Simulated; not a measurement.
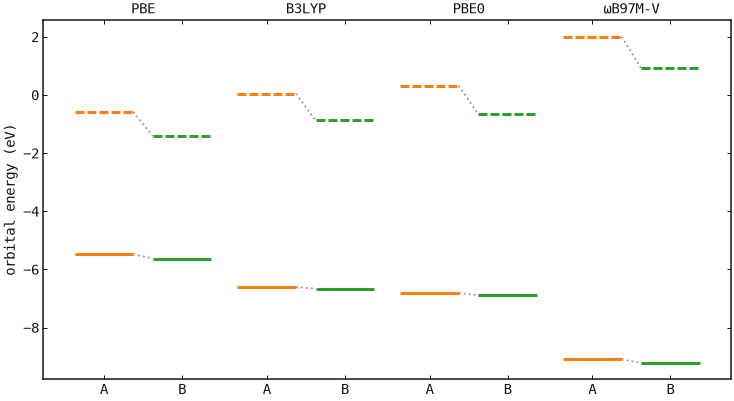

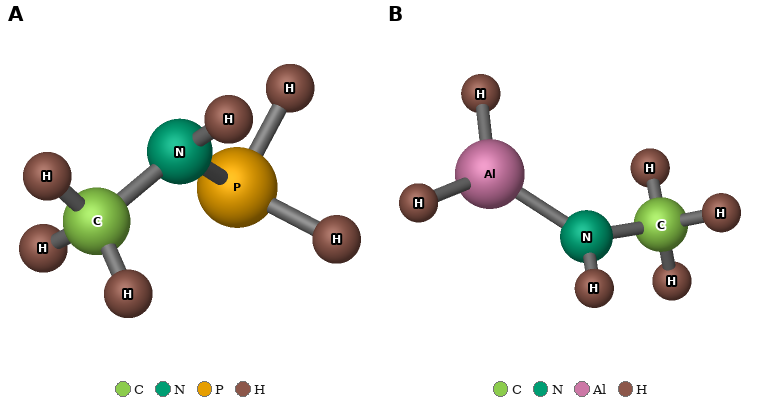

One change: A, CH₆NP (SMILES CNP), becomes B, CH₆AlN (SMILES C[NH][AlH2]). PH₂ on N is replaced by AlH₂. HOMO (solid) and LUMO (dashed) computed in def2-TZVPP at PBE0-D4/def2-TZVP geometries, both minima by their frequencies, gas phase. Empty levels above zero depend strongly on the basis.

What does the change do to HOMO and LUMO?

PBE: the HOMO falls by 0.15 eV, the LUMO falls by 0.84 eV, and the separation goes from 4.90 to 4.21 eV. B3LYP: the HOMO falls by 0.06 eV, the LUMO falls by 0.92 eV, and the separation goes from 6.65 to 5.79 eV. PBE0: the HOMO falls by 0.06 eV, the LUMO falls by 0.99 eV, and the separation goes from 7.13 to 6.21 eV. ωB97M-V: the HOMO falls by 0.12 eV, the LUMO falls by 1.09 eV, and the separation goes from 11.10 to 10.13 eV.

Do the functionals agree on the effect?

They agree on the direction for both levels; the HOMO shift lies between −0.15 and −0.06 eV and the LUMO shift between −1.09 and −0.84 eV, while the separations themselves differ by up to 6.2 eV between functionals.
